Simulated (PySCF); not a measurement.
**C4H15PSi3: density, localisation and related maps**

Input

```
{"job": {"kind": "nmr", "xc": "PBE0", "basis": "pcSseg-1"}, "charge": 0, "multiplicity": 1}
P      4.770402     0.986570    -0.979491
Si     3.804650    -0.805029    -0.042489
Si     1.718638    -0.329689     0.876206
Si     0.046809     0.070867    -0.694220
C     -1.631647    -0.520292    -0.027593
C     -2.252662     0.290846     1.127176
C     -3.592246     0.309452     0.378905
C     -2.892508    -0.241067    -0.870619
H      3.612769     1.457519    -1.570251
H      4.604822     1.805349     0.120397
H      4.834886    -1.315343     0.871519
H      3.725471    -1.777363    -1.142199
H      1.342209    -1.424308     1.785448
H      1.847275     0.827172     1.781831
H     -0.104401     1.495015    -1.033439
H      0.288959    -0.621119    -1.970193
H     -1.579860    -1.578381     0.237518
H     -1.818400     1.283625     1.236975
H     -2.255730    -0.194558     2.101490
H     -4.319767    -0.383957     0.797395
H     -4.061866     1.285368     0.269562
H     -2.736375     0.516367    -1.636867
H     -3.356178    -1.110059    -1.334044
```

Run with:

```sh
OMP_NUM_THREADS=1 python probes_run.py task.json out
```

Geometry: GFN2-xTB.

Level of theory: PySCF, PBE0/pcSseg-1, SCF density, gas phase, non-relativistic.

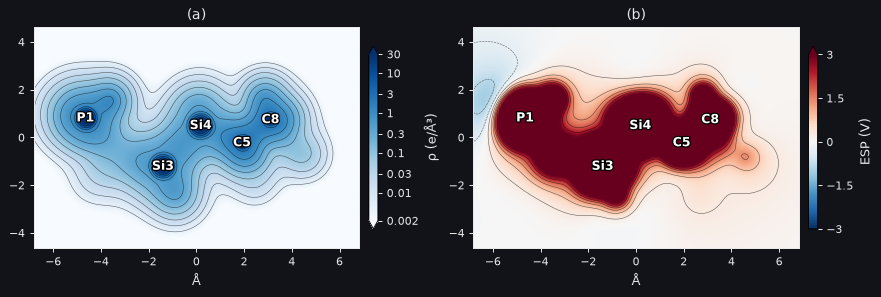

Figure 1. (a) electron density; (b) molecular electrostatic potential on the plane of atoms Si3, Si4 and C5.

### Describe what can be read from this map.

The section cuts through P, Si and C sites.
C–C (1.54 Å): ρ is about 1.6 e/Å³ halfway.
C–Si (1.90 Å): the density is about 0.91 e/Å³ at the midpoint.
Si–Si (2.33 Å): ρ at the midpoint is about 0.65 e/Å³.
In this plane, outside the dense part of the molecule, the potential is most negative (−1.0 V) near P1.

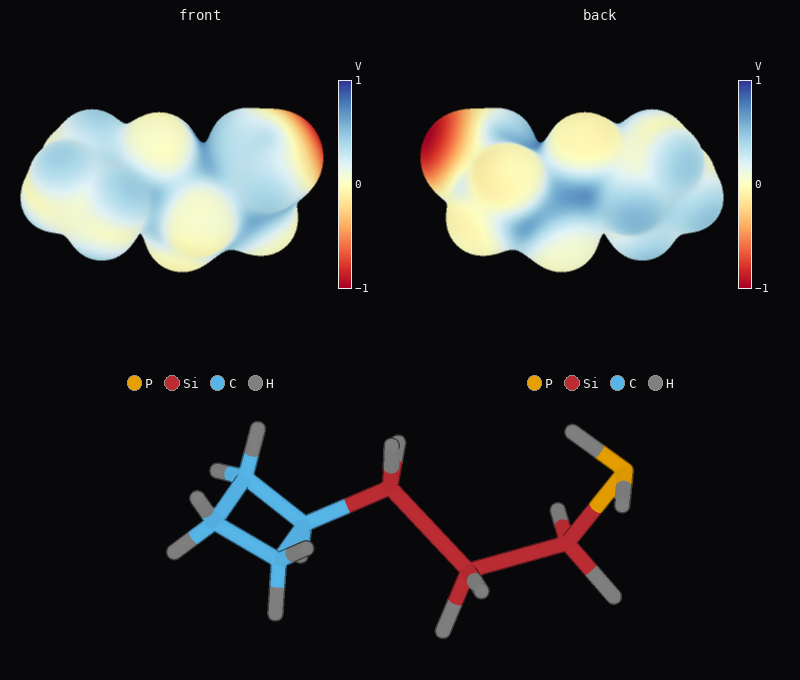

Figure 2. The molecular electrostatic potential painted on the density surface at 0.001 e/bohr³, seen from the front and from behind; red is negative and blue positive. The bare structure is drawn below in the same view.

### Which sites attract a positive test charge, and which a negative one?

A positive charge is drawn to the negative regions and a negative charge to the positive ones. The most negative region (about −0.9 V, or −21 kcal/mol for a unit charge) lies over P1, the most positive (about +0.7 V, or +16 kcal/mol for a unit charge) over Si2, Si3, Si4 and H9.

### What dipole moment does the calculation give?

Its dipole moment is 2.25 D.

Time and hardware: the PBE0/pcSseg-1 NMR shielding run behind this (23 atoms in its input) took 3.2 min of wall time on one thread of Intel Xeon at 2.5 GHz, with a peak memory of 1.1 GiB. The host was shared, so the time is rough.
